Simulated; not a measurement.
# Ir/BeO/Fe, plane by plane

A film of BeO between Ir and Fe, with empty space beyond the electrodes. The picture shows the structure after relaxing the atoms with PBE.

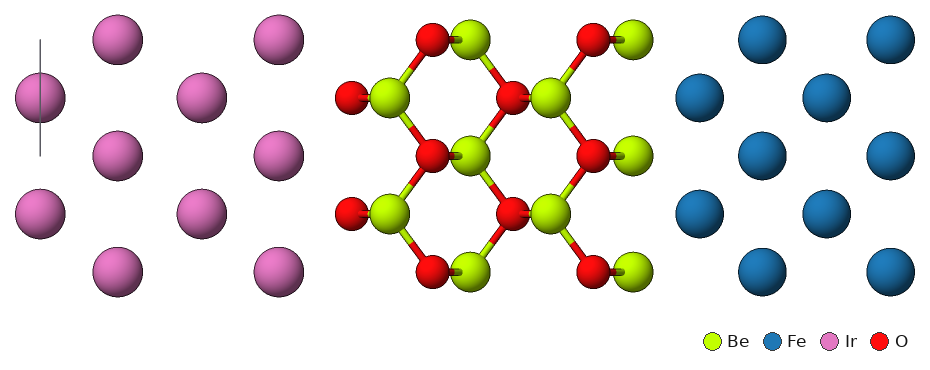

BeO has the zinc-blende structure here. Left to right the picture shows four planes of Ir, eight planes that each hold Be or O, and four planes of Fe. From its first to its last plane the BeO film measures 6.63 Å. Next to it the electrodes' nearest planes stand 1.72 Å away on the left and 1.57 Å on the right. To share one net in the plane, the materials are stretched (+) or compressed (−) along the interface: BeO by +1.3 % and Fe by −3.3 %.

| plane | atoms | distance to the next (Å) |
| --- | --- | --- |
| 1 | 1 Ir | 1.83 |
| 2 | 1 Ir | 1.98 |
| 3 | 1 Ir | 1.82 |
| 4 | 1 Ir | 1.72 |
| 5 | 1 O | 0.89 |
| 6 | 1 Be | 1.01 |
| 7 | 1 O | 0.89 |
| 8 | 1 Be | 1.01 |
| 9 | 1 O | 0.89 |
| 10 | 1 Be | 1.00 |
| 11 | 1 O | 0.94 |
| 12 | 1 Be | 1.57 |
| 13 | 1 Fe | 1.48 |
| 14 | 1 Fe | 1.52 |
| 15 | 1 Fe | 1.51 |
| 16 | 1 Fe |  |

The run (relaxation of atoms, PBE, spin-polarised, BeFeIrO, 16 atoms, k-mesh 8×8×1, cutoff 420 eV) took 3.7 min on 4 threads of Intel Xeon Platinum 8375C at 2.90GHz (Ice Lake), shared host.
